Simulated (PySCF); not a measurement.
## Two runs on C5H5Al

System: C5H5Al.
Method of run A: TDDFT PBE0/6-31G*, vertical, gas phase, core orbitals frozen in the response (PySCF 2.14.0).

The geometry comes from this level: PBE0-D3(BJ)/def2-SVP. Text and figures count atoms from 1; the logs count them from 0 in places.

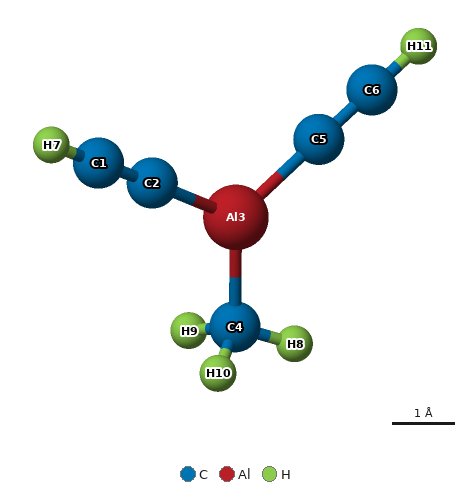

Figure 1. The structure (ball-and-stick view, seen at a tilt; atoms are numbered from 1 in the order of the input). Sticks mark near contacts. Bond lengths as drawn: Al–C 1.91 to 1.94 Å, C–C 1.22 Å and C–H 1.08 to 1.10 Å.

## Input file, run A
```
{"job": {"kind": "uv", "xc": "PBE0", "basis": "6-31G*"}, "charge": 0, "multiplicity": 1}
C      1.771996     2.510192     0.313861
C      1.078614     1.517692     0.150451
Al    -0.048210    -0.010036    -0.080163
C     -1.973873     0.186750    -0.230017
C      0.797837    -1.721827    -0.184357
C      1.330272    -2.819181    -0.254682
H      2.390651     3.379840     0.453377
H     -2.505945    -0.763533    -0.069403
H     -2.238124     0.546762    -1.239757
H     -2.365636     0.932408     0.480771
H      1.801193    -3.785008    -0.316393
```

The first line tells a small driver script what to run in PySCF; the rest is the geometry in Å.

Launched with:
```bash
OMP_NUM_THREADS=1 python <driver script> task.json out
```

Hardware: 1 CPU thread, shared host.

## Output (run A)
```
coarse grid: 10160 points
cycle   1  E = -435.4427248145  dE =  4.226e-01  |g| = 5.802e-01  |ddm| = 3.382e+00
cycle   2  E = -435.4168366361  dE =  2.589e-02  |g| = 6.505e-01  |ddm| = 1.191e+00
cycle   3  E = -435.5198042830  dE = -1.030e-01  |g| = 2.434e-01  |ddm| = 6.751e-01
cycle   4  E = -435.5358731680  dE = -1.607e-02  |g| = 2.456e-02  |ddm| = 1.962e-01
cycle   5  E = -435.5360035386  dE = -1.304e-04  |g| = 1.120e-02  |ddm| = 2.970e-02
cycle   6  E = -435.5360389094  dE = -3.537e-05  |g| = 8.172e-04  |ddm| = 1.146e-02
cycle   7  E = -435.5360391017  dE = -1.924e-07  |g| = 2.318e-04  |ddm| = 1.130e-03
final grid: 94792 points
cycle   8  E = -435.4797410332  dE = -1.711e-05  |g| = 6.115e-03  |ddm| = 1.890e-02
cycle   9  E = -435.4797399454  dE =  1.088e-06  |g| = 6.605e-03  |ddm| = 1.135e-02
cycle  10  E = -435.4797513957  dE = -1.145e-05  |g| = 1.597e-03  |ddm| = 6.030e-03
cycle  11  E = -435.4797520638  dE = -6.681e-07  |g| = 3.358e-04  |ddm| = 1.394e-03
cycle  12  E = -435.4797520911  dE = -2.733e-08  |g| = 9.256e-05  |ddm| = 3.313e-04
cycle  13  E = -435.4797520934  dE = -2.285e-09  |g| = 2.453e-05  |ddm| = 9.533e-05
cycle  14  E = -435.4797520935  dE = -8.015e-11  |g| = 1.839e-05  |ddm| = 3.151e-05
converged SCF energy = -435.4797520935

Static polarisability (au): isotropic 66.079, principal 39.072 65.115 94.048

Singlet excitations
state   eV       nm        f      main configurations
  1   4.7708    259.9   0.00000   H->L 0.96
  2   4.8462    255.8   0.00051   H-1->L 0.96
  3   5.3233    232.9   0.08156   H-2->L 0.85, H->L+1 0.11
  4   5.5658    222.8   0.01989   H-3->L 0.85, H-1->L+1 0.09
  5   5.8424    212.2   0.00318   H-4->L 0.95
  6   6.2983    196.9   0.00000   H-2->L+1 0.82, H-3->L+3 0.12
  7   6.4786    191.4   0.00015   H-3->L+1 0.71, H-2->L+3 0.21
  8   7.0735    175.3   0.09366   H-1->L+1 0.56, H-2->L+4 0.24, H-3->L 0.10
  9   7.1253    174.0   0.27407   H->L+1 0.64, H-3->L+4 0.17, H-2->L 0.11
 10   7.3649    168.3   0.00005   H-5->L 0.70, H->L+4 0.10, H-1->L+4 0.09

Triplet excitations (Tamm-Dancoff, eV): 4.2257 4.3730 4.4787 4.5609
```

Run B used a changed input.

## The two runs side by side

| quantity | run A | run B |
| --- | --- | --- |
| outcome | converged | converged |
| total energy (hartree) | −435.479752 | −435.284949 |
| HOMO (eV) | −7.67 | −7.91 |
| LUMO (eV) | −1.42 | −1.55 |
| dipole moment (D) | 0.14 | 0.18 |
| lowest excitation (eV) | 4.77 | 4.86 |
| SCF iterations | 14 | 14 |
| strongest computed line (eV) | 7.13 | 7.12 |
| basis functions | 98 | 113 |
| wall time (shared host) | 9 s | 11 s |

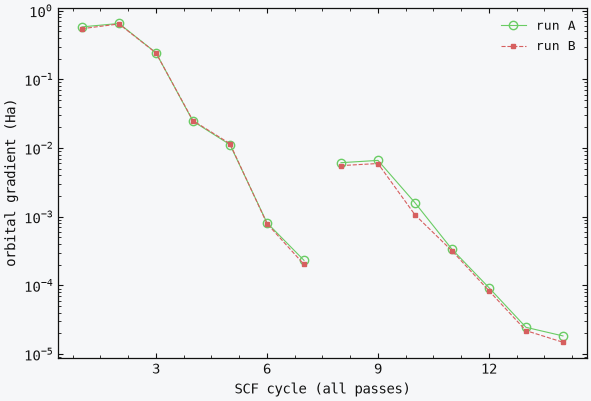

Figure 2. Convergence of the two runs: orbital gradient against the SCF cycle. A break in a curve parts two SCF passes (coarse and final grid). Run A takes 14 cycles in all, and run B takes 14.

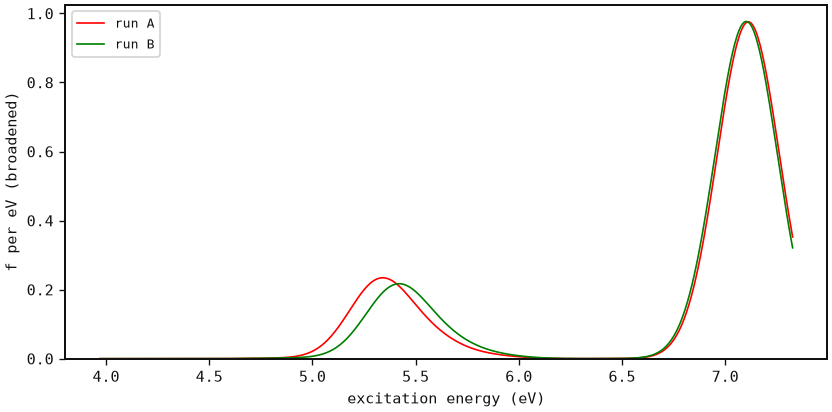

Figure 3. Absorption of the two runs from their computed states, each broadened by a Gaussian of 0.35 eV full width; the range ends where the shorter list of states ends.

What was changed in the input?

The change (lines with − go, lines with + come):
```diff
-"basis": "6-31G*"
+"basis": "def2-SVP"
```

The total energy of run B is 122.2 kcal/mol higher, which measures the change of settings and not a stability. The HOMO goes from −7.67 to −7.91 eV. The LUMO goes from −1.42 to −1.55 eV. The dipole moment goes from 0.14 to 0.18 D. The lowest excitation goes from 4.77 to 4.86 eV. The number of SCF iterations is the same. The basis functions go from 98 to 113.

## Output (run B)
```
coarse grid: 10160 points
cycle   1  E = -435.1354463161  dE =  3.575e-01  |g| = 5.461e-01  |ddm| = 3.679e+00
cycle   2  E = -435.1029043962  dE =  3.254e-02  |g| = 6.402e-01  |ddm| = 1.251e+00
cycle   3  E = -435.2025945688  dE = -9.969e-02  |g| = 2.422e-01  |ddm| = 7.070e-01
cycle   4  E = -435.2186056974  dE = -1.601e-02  |g| = 2.505e-02  |ddm| = 2.008e-01
cycle   5  E = -435.2187394611  dE = -1.338e-04  |g| = 1.156e-02  |ddm| = 3.119e-02
cycle   6  E = -435.2187774146  dE = -3.795e-05  |g| = 7.945e-04  |ddm| = 1.256e-02
cycle   7  E = -435.2187776006  dE = -1.860e-07  |g| = 2.023e-04  |ddm| = 9.897e-04
final grid: 94792 points
cycle   8  E = -435.2849399438  dE = -1.640e-05  |g| = 5.548e-03  |ddm| = 1.882e-02
cycle   9  E = -435.2849389654  dE =  9.784e-07  |g| = 5.949e-03  |ddm| = 1.121e-02
cycle  10  E = -435.2849485052  dE = -9.540e-06  |g| = 1.065e-03  |ddm| = 5.801e-03
cycle  11  E = -435.2849487941  dE = -2.888e-07  |g| = 3.186e-04  |ddm| = 1.036e-03
cycle  12  E = -435.2849488189  dE = -2.483e-08  |g| = 8.357e-05  |ddm| = 3.004e-04
cycle  13  E = -435.2849488208  dE = -1.889e-09  |g| = 2.196e-05  |ddm| = 9.391e-05
cycle  14  E = -435.2849488209  dE = -7.594e-11  |g| = 1.487e-05  |ddm| = 2.825e-05
converged SCF energy = -435.2849488209

Static polarisability (au): isotropic 67.746, principal 40.967 67.426 94.845

Singlet excitations
state   eV       nm        f      main configurations
  1   4.8601    255.1   0.00000   H->L 0.95
  2   4.9183    252.1   0.00074   H-1->L 0.94
  3   5.4023    229.5   0.07499   H-2->L 0.84, H->L+1 0.11
  4   5.6312    220.2   0.01752   H-3->L 0.83, H-1->L+1 0.10
  5   5.8716    211.2   0.00336   H-4->L 0.94
  6   6.3125    196.4   0.00000   H-2->L+1 0.81, H-3->L+4 0.10
  7   6.4757    191.5   0.00010   H-3->L+1 0.70, H-2->L+4 0.16
  8   7.0603    175.6   0.09821   H-1->L+1 0.52, H-2->L+3 0.19, H-3->L 0.11
  9   7.1168    174.2   0.27080   H->L+1 0.59, H-3->L+3 0.14, H-2->L 0.12
 10   7.3268    169.2   0.00013   H->L+3 0.58, H->L+4 0.24

Triplet excitations (Tamm-Dancoff, eV): 4.3012 4.4311 4.5559 4.6237
```

Hardware used for the timed runs behind this: one thread of Arm Neoverse V2. The machines were shared with other jobs.
